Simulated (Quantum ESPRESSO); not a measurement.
# Electron bands of HfSO

A single layer of HfSO with a hexagonal cell, 2.4 Å from its lowest to its highest nuclei; a = 3.412 Å in the plane. The plot shows bands taken from a PBE calculation by Quantum ESPRESSO (a plane-wave cutoff of 980 eV). Dots are the computed points. Zero is the top of the valence band.

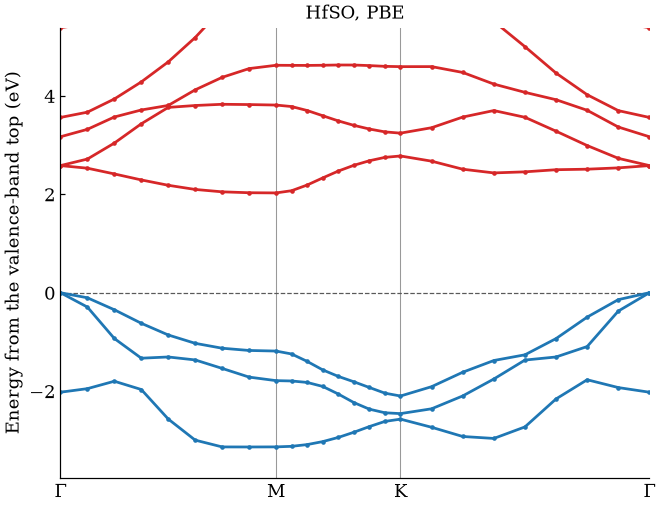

## Exercises

1. Where on the path is the highest filled state?
2. Where is the bottom of the conduction band?
3. Is the gap on this path direct, and how large is it?

## Answers

1. At Γ.
2. At M.
3. Indirect, 2.03 eV; the smallest vertical gap is 2.58 eV.

Gaps from PBE tend to fall short of measured ones, often by a third or more. Spin–orbit coupling is left out.

Measured cost of this study's runs, whether or not they are used above (Quantum ESPRESSO's pw.x, PBE, HfSO, 3 atoms, cutoff 72 Ry), all on 4 MPI ranks of Arm Neoverse V1, shared host:

| run | k-mesh | wall time |
| --- | --- | --- |
| SCF | 12×12×1 | 21 s |
| bands at fixed density | – | 9.3 s |

Each time is that of one step. Some steps read the files of earlier runs, which need not all be listed here.

[This study's Quantum ESPRESSO runs used version 7.5.]
